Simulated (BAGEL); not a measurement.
# RI-MP2/cc-pVDZ (density fitting with cc-pvqz-jkfit) run of C3H9N (isopropylamine)

Aim: the energy change on altering one bond length of C3H9N (isopropylamine) at RI-MP2/cc-pVDZ (density fitting with cc-pvqz-jkfit), from 2 runs. 

The calculation is run with BAGEL 1.2.2.

1 further run of the same task is left out (set aside as unsound or not needed). Runs told in other sessions of the task aren't counted.

## Step 1: The structure to begin with

C3H9N: 13 atoms, total charge 0, spin state singlet. SMILES: `CC(C)N`. Geometry: relaxed at PBE0-D4/def2-TZVP. This is one conformer, not always the lowest.

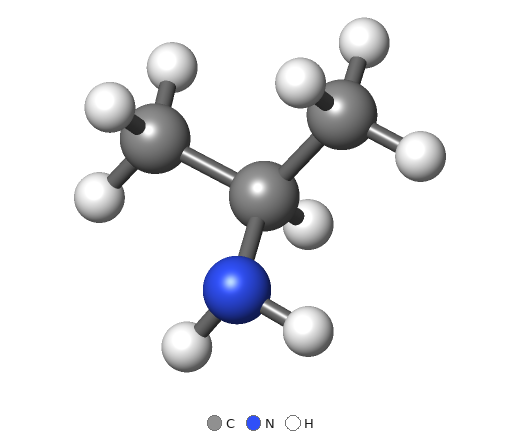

Viewed from a chosen angle; carbon grey, nitrogen blue, hydrogen white.

## Step 2: The energy at RI-MP2/cc-pVDZ (density fitting with cc-pvqz-jkfit)

The input, job.json:

```json
{ "bagel" : [

{
  "title" : "molecule",
  "basis" : "cc-pvdz.json",
  "df_basis" : "cc-pvqz-jkfit",
  "angstrom" : true,
  "geometry" : [
    { "atom" : "C", "xyz" : [      -0.808970,       0.917400,      -0.657490 ] },
    { "atom" : "C", "xyz" : [      -0.090520,      -0.317160,      -0.145730 ] },
    { "atom" : "C", "xyz" : [       1.385750,      -0.046450,       0.076830 ] },
    { "atom" : "N", "xyz" : [      -0.691450,      -0.720900,       1.120380 ] },
    { "atom" : "H", "xyz" : [      -1.872140,       0.717090,      -0.818870 ] },
    { "atom" : "H", "xyz" : [      -0.724830,       1.729180,       0.069540 ] },
    { "atom" : "H", "xyz" : [      -0.384680,       1.251250,      -1.607130 ] },
    { "atom" : "H", "xyz" : [      -0.177520,      -1.102390,      -0.916380 ] },
    { "atom" : "H", "xyz" : [       1.871400,       0.260680,      -0.852210 ] },
    { "atom" : "H", "xyz" : [       1.900180,      -0.939620,       0.443030 ] },
    { "atom" : "H", "xyz" : [       1.514500,       0.745560,       0.818970 ] },
    { "atom" : "H", "xyz" : [      -1.673900,      -0.934120,       0.995960 ] },
    { "atom" : "H", "xyz" : [      -0.247830,      -1.560520,       1.473090 ] }
  ]
},

{ "title" : "hf" },

{ "title" : "mp2", "ncore" : 4 }

]}
```

The basis set cc-pVDZ is read from a file made from the Basis Set Exchange's data (not shown).

Launch:

```sh
$ BAGEL_NUM_THREADS=1 BAGEL job.json > job.out
```

Output:

```text
* using 1 threads per process

  ===============================================================
  ===============================================================

  *** Geometry ***

  { "atom" : "C", "xyz" : [     -1.528732,      1.733635,     -1.242476 ] },
  { "atom" : "C", "xyz" : [     -0.171058,     -0.599346,     -0.275390 ] },
  { "atom" : "C", "xyz" : [      2.618688,     -0.087778,      0.145188 ] },
  { "atom" : "N", "xyz" : [     -1.306651,     -1.362304,      2.117211 ] },
  { "atom" : "H", "xyz" : [     -3.537832,      1.355104,     -1.547440 ] },
  { "atom" : "H", "xyz" : [     -1.369730,      3.267677,      0.131412 ] },
  { "atom" : "H", "xyz" : [     -0.726940,      2.364520,     -3.037036 ] },
  { "atom" : "H", "xyz" : [     -0.335464,     -2.083215,     -1.731707 ] },
  { "atom" : "H", "xyz" : [      3.536433,      0.492614,     -1.610444 ] },
  { "atom" : "H", "xyz" : [      3.590820,     -1.775624,      0.837205 ] },
  { "atom" : "H", "xyz" : [      2.861990,      1.408904,      1.547629 ] },
  { "atom" : "H", "xyz" : [     -3.163213,     -1.765231,      1.882092 ] },
  { "atom" : "H", "xyz" : [     -0.468331,     -2.948955,      2.783737 ] },

  Number of auxiliary basis functions:      883

  Since a DF basis is specified, we compute 2- and 3-index integrals:
    o Being stored without compression. Storage requirement is 0.072 GB

  Number of basis functions:      101
  Number of electrons      :       34

    * METHOD: MOLECULE                             1.00

  *** RHF ***

  === Nuclear Repulsion ===
   136.1578104255

      * DIIS with orbital gradients will be used.

  === RHF iteration (cc-pvdz.json) ===
      0       -173.06072912          0.01604470           0.15
      1       -173.25574884          0.00804724           0.15
      2       -173.30042272          0.00162818           0.15
      3       -173.30270057          0.00034755           0.15
      4       -173.30279268          0.00006872           0.15
      5       -173.30279806          0.00001624           0.15
      6       -173.30279855          0.00000645           0.15
      7       -173.30279861          0.00000201           0.15
      8       -173.30279862          0.00000072           0.15
      9       -173.30279862          0.00000020           0.15
     10       -173.30279862          0.00000005           0.15
     11       -173.30279862          0.00000002           0.15
     12       -173.30279862          0.00000000           0.15
    * SCF iteration converged.

    * Permanent dipole moment:
           (    0.083806,     0.405128,     0.281400) a.u.

    * METHOD: HF                                   2.27

  *** RHF ***

  === Nuclear Repulsion ===
   136.1578104255

      * DIIS with orbital gradients will be used.

  === RHF iteration (cc-pvdz.json) ===
      0       -173.30279862          0.00000000           0.15
    * SCF iteration converged.

    * Permanent dipole moment:
           (    0.083807,     0.405128,     0.281399) a.u.

  === DF-MP2 calculation ===

    * freezing 4 orbitals
    * 3-index integral transformation done
    * assembly done

      MP2 correlation energy:   -0.6131658472      0.13

      MP2 total energy:       -173.9159644695

    * METHOD: MP2                                  0.47

  ===============================================================
```

Wall time 3.9 s (1 thread of Arm Neoverse V1, shared host); peak memory 0.21 GiB.

## Step 3: The distorted shape at the same level

The input, input.json:

```json
{ "bagel" : [

{
  "title" : "molecule",
  "basis" : "cc-pvdz.json",
  "df_basis" : "cc-pvqz-jkfit",
  "angstrom" : true,
  "geometry" : [
    { "atom" : "C", "xyz" : [      -0.873347,       0.521385,      -1.028570 ] },
    { "atom" : "C", "xyz" : [      -0.154897,      -0.713175,      -0.516810 ] },
    { "atom" : "C", "xyz" : [       1.321373,      -0.442465,      -0.294250 ] },
    { "atom" : "N", "xyz" : [      -0.755827,      -1.116915,       0.749300 ] },
    { "atom" : "H", "xyz" : [      -1.936517,       0.321075,      -1.189950 ] },
    { "atom" : "H", "xyz" : [      -0.789207,       1.333165,      -0.301540 ] },
    { "atom" : "H", "xyz" : [      -0.449057,       0.855235,      -1.978210 ] },
    { "atom" : "H", "xyz" : [      -0.241897,      -1.498405,      -1.287460 ] },
    { "atom" : "H", "xyz" : [       1.807023,      -0.135335,      -1.223290 ] },
    { "atom" : "H", "xyz" : [       1.835803,      -1.335635,       0.071950 ] },
    { "atom" : "H", "xyz" : [       1.514500,       0.745560,       0.818970 ] },
    { "atom" : "H", "xyz" : [      -1.738277,      -1.330135,       0.624880 ] },
    { "atom" : "H", "xyz" : [      -0.312207,      -1.956535,       1.102010 ] }
  ]
},

{
  "title" : "hf"
},

{
  "title" : "mp2",
  "ncore" : 4
}

]}
```

The basis set cc-pVDZ is read from a file made from the Basis Set Exchange's data (not shown).

Launch:

```sh
$ BAGEL_NUM_THREADS=1 BAGEL input.json > input.out
```

Output:

```text
* using 1 threads per process

  ===============================================================
  ===============================================================

  *** Geometry ***

  { "atom" : "C", "xyz" : [     -1.650387,      0.985275,     -1.943716 ] },
  { "atom" : "C", "xyz" : [     -0.292713,     -1.347705,     -0.976629 ] },
  { "atom" : "C", "xyz" : [      2.497033,     -0.836138,     -0.556052 ] },
  { "atom" : "N", "xyz" : [     -1.428306,     -2.110663,      1.415972 ] },
  { "atom" : "H", "xyz" : [     -3.659487,      0.606744,     -2.248680 ] },
  { "atom" : "H", "xyz" : [     -1.491385,      2.519317,     -0.569828 ] },
  { "atom" : "H", "xyz" : [     -0.848595,      1.616160,     -3.738275 ] },
  { "atom" : "H", "xyz" : [     -0.457119,     -2.831575,     -2.432947 ] },
  { "atom" : "H", "xyz" : [      3.414779,     -0.255746,     -2.311683 ] },
  { "atom" : "H", "xyz" : [      3.469165,     -2.523984,      0.135966 ] },
  { "atom" : "H", "xyz" : [      2.861990,      1.408904,      1.547629 ] },
  { "atom" : "H", "xyz" : [     -3.284867,     -2.513591,      1.180852 ] },
  { "atom" : "H", "xyz" : [     -0.589986,     -3.697315,      2.082497 ] },

  Number of auxiliary basis functions:      883

  Since a DF basis is specified, we compute 2- and 3-index integrals:
    o Being stored without compression. Storage requirement is 0.072 GB

  Number of basis functions:      101
  Number of electrons      :       34

    * METHOD: MOLECULE                             1.01

  *** RHF ***

  === Nuclear Repulsion ===
   134.5072364286

      * DIIS with orbital gradients will be used.

  === RHF iteration (cc-pvdz.json) ===
      0       -172.97462334          0.01582248           0.16
      1       -173.16924133          0.00825845           0.15
      2       -173.21745053          0.00162125           0.15
      3       -173.22003529          0.00032506           0.15
      4       -173.22013175          0.00007890           0.15
      5       -173.22014164          0.00002181           0.15
      6       -173.22014263          0.00000696           0.15
      7       -173.22014272          0.00000149           0.15
      8       -173.22014272          0.00000053           0.15
      9       -173.22014273          0.00000019           0.15
     10       -173.22014273          0.00000005           0.15
     11       -173.22014273          0.00000002           0.15
     12       -173.22014273          0.00000001           0.15
    * SCF iteration converged.

    * Permanent dipole moment:
           (    0.181568,     0.623365,     0.480372) a.u.

    * METHOD: HF                                   2.33

  *** RHF ***

  === Nuclear Repulsion ===
   134.5072364286

      * DIIS with orbital gradients will be used.

  === RHF iteration (cc-pvdz.json) ===
      0       -173.22014273          0.00000000           0.15
    * SCF iteration converged.

    * Permanent dipole moment:
           (    0.181568,     0.623365,     0.480371) a.u.

  === DF-MP2 calculation ===

    * freezing 4 orbitals
    * 3-index integral transformation done
    * assembly done

      MP2 correlation energy:   -0.6200032579      0.14

      MP2 total energy:       -173.8401459831

    * METHOD: MP2                                  0.48

  ===============================================================
```

Wall time 4.2 s (1 thread of Arm Neoverse V1, shared host); peak memory 0.21 GiB.

## Step 4: What came out

Level: RI-MP2/cc-pVDZ (density fitting with cc-pvqz-jkfit), 4 core orbitals frozen.

```
                                                          quantity          value
                                         first shape: total energy  -173.91596 Eh
          first shape: correlation energy (4 core orbitals frozen)     -613.2 mEh
                                     distorted shape: total energy  -173.84015 Eh
      distorted shape: correlation energy (4 core orbitals frozen)     -620.0 mEh
energy change with the C3–H11 bond stretched from 1.093 to 1.639 Å       2.063 eV
```

**Reading.** One bond (distorted shape) is far stretched, which a spin-restricted single reference describes badly; perturbation theory on it can break down and give far too much correlation. With the C3–H11 bond stretched from 1.093 to 1.639 Å the energy rises by 2.06 eV (48 kcal/mol). The first shape isn't relaxed at this level, so the change isn't measured from a minimum. A restricted reference can't describe the breaking bond well at this length.
